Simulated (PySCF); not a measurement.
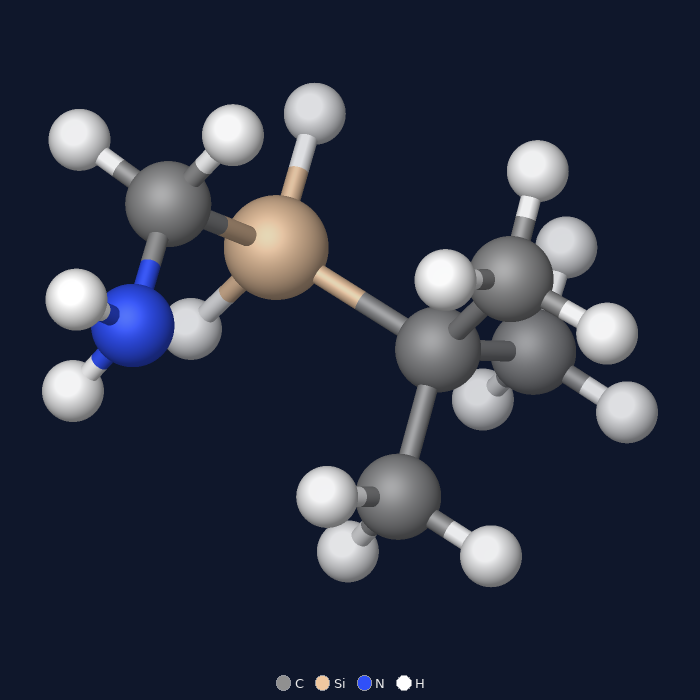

The geometry was computed by an optimisation with PBE0-D3(BJ)/def2-SVP. No frequency run is at hand to confirm it as a minimum.

Draw it as a skeletal formula.

SMILES: CC(C)(C)[SiH2]CN

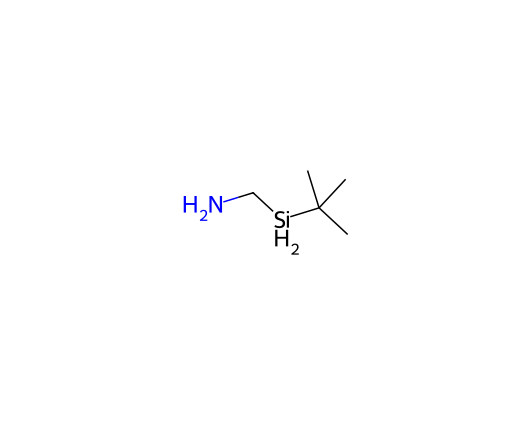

Timing: the PBE0-D3(BJ)/def2-SVP geometry optimisation behind this (22 atoms in its input) took 2.6 min on one thread of Arm Neoverse N1, with a peak memory of 0.74 GiB. The host was shared with other jobs, which can slow a run.
